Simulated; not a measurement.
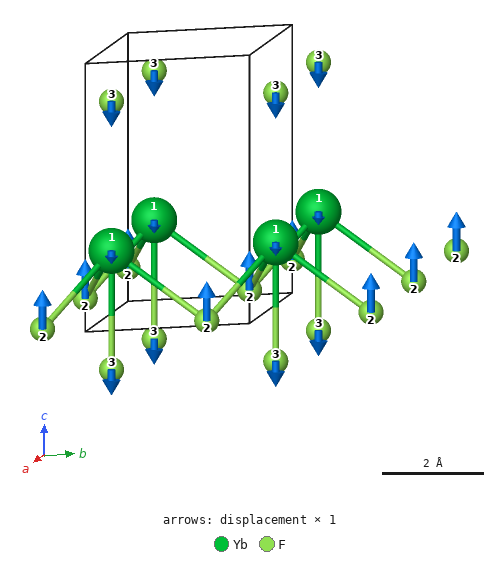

This is a relaxation of a crystal of YbF2 (a generated structure, set up in P3m1) (coarse preliminary run). The starting structure is drawn; blue arrows show the displacements (the part carried along by the change of the cell is left out), at their true length.

Style: ball-and-stick. Shown: the cell of the calculation, repeated 2 × 2 × 1 with one cell outlined, slightly off an axis.

All numbers below come from DFT PBE, scalar-relativistic, plane waves, PAW.

Input file:
```yaml
crystal:
  lattice:
    - [3.40624166, 0.0, 0.0]
    - [-1.70312083, 2.94989181, 0.0]
    - [0.0, 0.0, 5.45627016]
  atoms:
    - { symbol: Yb, position: [0.66666667, 0.33333333, 0.36777161] }
    - { symbol: F, position: [0.0, 0.0, 0.12485999] }
    - { symbol: F, position: [0.66666667, 0.33333333, 0.92509569] }
basis:
  ecutwfc: 420
kpoints:
  mp_grid: { grid: [6, 6, 4] }
hamiltonian:
  xc: pbe
scf:
  occupations: { method: gaussian, width: 0.1 }
  lower_state_search: "off"
output:
  forces: true
  stress: true
  eigenvalues: true
relax:
  adjacent_minimum: "off"
  f_tol: 0.04
  max_steps: 70
  cell: { stress_tol: 0.4 }
```

Command:
```bash
dft run input.yaml --threads 1 --pin off --max-ram 2560MiB --backend cpu --events-out ev --progress --plain --runs-dir out
```

> Atoms of which element are displaced furthest, and by how much?

Fluorine: up to 0.80 Å, against 0.27 Å for ytterbium.

> Describe the change and its energy.

The largest move relative to the cell is that of F2, 0.80 Å along +c. Largest moves by element: F 0.80 Å, Yb 0.27 Å. The volume changes by +12.1 %, with a = b 3.406 → 4.004 Å (+17.5 %), c 5.456 → 4.428 Å (−18.8 %). Near-neighbour distances that change, for instance: Yb1–F3 3.041 → 2.214 Å, Yb1–Yb1 3.406 → 4.004 Å, Yb1–F3 (another image) 2.415 → 2.214 Å, Yb1–F2 2.372 → 2.312 Å. New bonds form, among them: Yb1–F3 (3.04 → 2.21 Å). Bond angles that change, for instance: F2–Yb1–F3 56.0° → 90.0°, Yb1–F2–Yb1 91.8° → 120.0°, F2–Yb1–F2 91.8° → 120.0°. The space group (tolerance 0.01 Å) goes from P3m1 (No. 156) to P-6m2 (No. 187). After 9 accepted moves (12 points after the start) the energy has fallen by 4.410 eV per cell of the calculation. Largest force component: 4.7 eV/Å at the start, 0.00023 eV/Å at the end. Pressure: −0.51 GPa at the start and 0.03 GPa at the end. At 3 points the geometry stayed and the basis and grid were re-selected for the new cell (energy shift of 0.163 eV per cell of the calculation at most each time).

Limits of the set-up: 4f states are treated without a Hubbard U.

The PBE cell relaxation behind this (3 atoms in its input) took 40 s of wall time on one thread of Intel Xeon Platinum 8488C (Sapphire Rapids), with a peak memory of 0.42 GiB. The host was shared, and the program was a development build.
